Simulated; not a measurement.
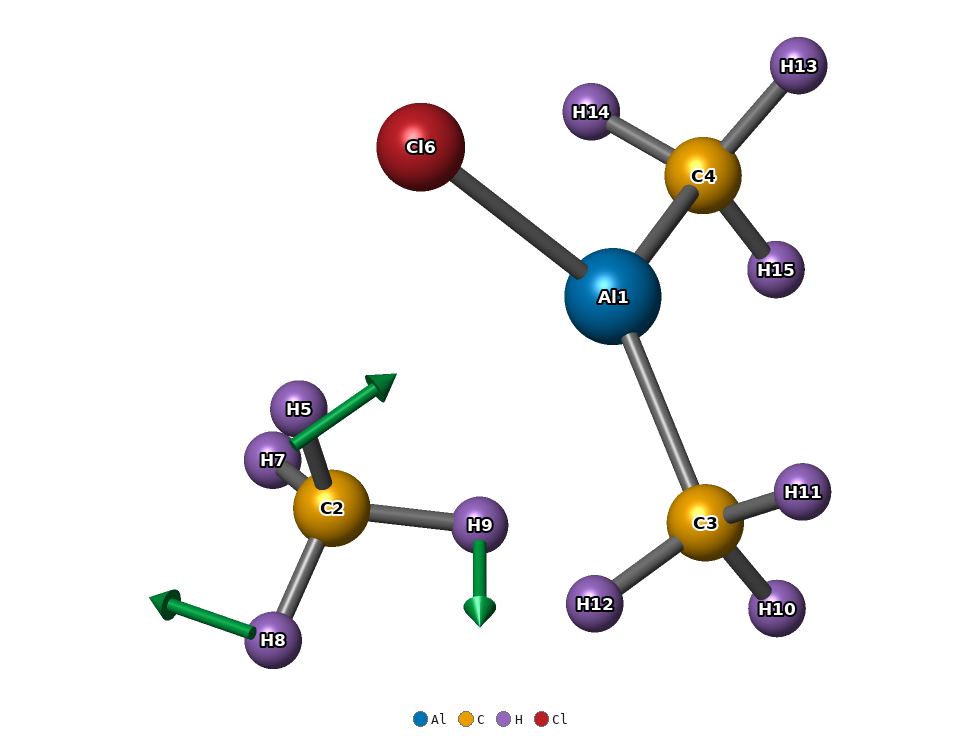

The arrows show one normal mode. Harmonic vibrations computed with RKS PBE0-D4/def2-TZVP at a stationary point of the same level. It is a saddle point of order 1.

### Estimate its harmonic wavenumber.

55i cm⁻¹; it is mode 1 of 39 counted from the lowest.

Time and hardware: the PBE0-D4/def2-TZVP vibrational analysis behind this (15 atoms in its input) needed 2.7 min of wall time on 8 threads of Arm Neoverse V1. The host was shared, and the program was a development build.
